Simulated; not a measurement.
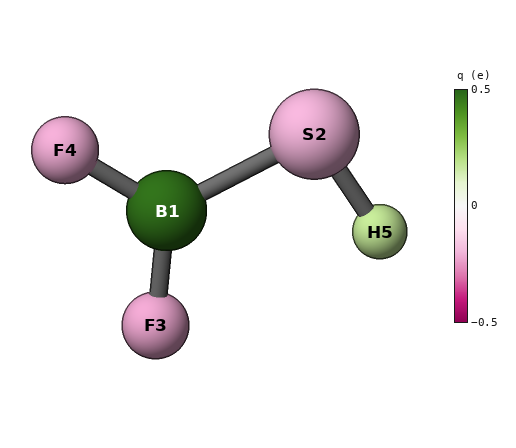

Atoms are coloured by their Mulliken charges. The geometry was computed by an optimisation with PBE0-D4/def2-TZVP. Properties computed with RKS PBE0-D4/def2-TZVP.

**Which atom carries the highest charge (most positive or least negative)?**

B1 (0.47 e).

**And the lowest?**

F3 (−0.23 e).

List the Mulliken charges.

```json
{"atom": "B1", "value (e)": "0.47"}
{"atom": "S2", "value (e)": "−0.20"}
{"atom": "F3", "value (e)": "−0.23"}
{"atom": "F4", "value (e)": "−0.22"}
{"atom": "H5", "value (e)": "0.18"}
```

Mulliken values depend strongly on the basis set and can even reverse the polarity of a bond.

Run time: the PBE0-D4/def2-TZVP vibrational analysis behind this (5 atoms in its input) took 14 s of wall time on 4 threads of Arm Neoverse V1. The host was shared, so the time is rough. The program was a development build.
